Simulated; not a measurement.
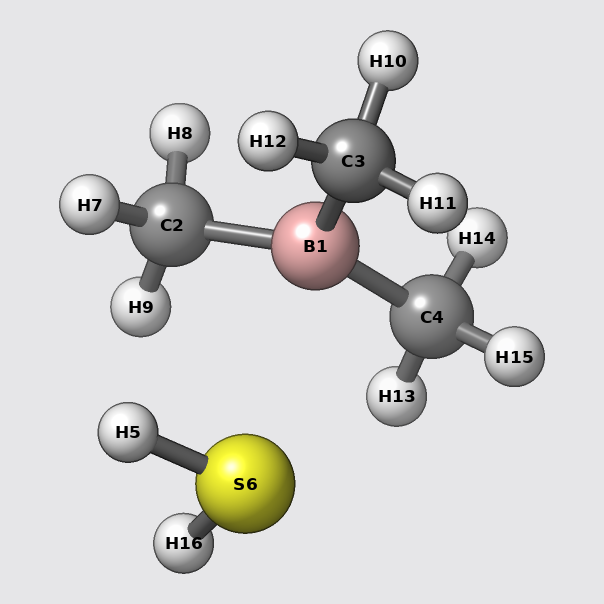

Numbered structure. The computed structure is the end point of a PBE0-D4/def2-TZVP optimisation.

Which atoms are bonded, and how long are the bonds?

```tsv
bond	length (Å)
B1–C2	1.578
B1–C3	1.577
B1–C4	1.577
C2–H7	1.093
C2–H8	1.100
C2–H9	1.093
C3–H10	1.100
C3–H11	1.093
C3–H12	1.093
C4–H13	1.093
C4–H14	1.100
C4–H15	1.093
H5–S6	1.342
S6–H16	1.342
```

Run time: the PBE0-D4/def2-TZVP run behind this (16 atoms in its input) took 76 s (wall time) on 8 threads of Arm Neoverse V2. The host was shared, so the time is rough. The program was a development build.
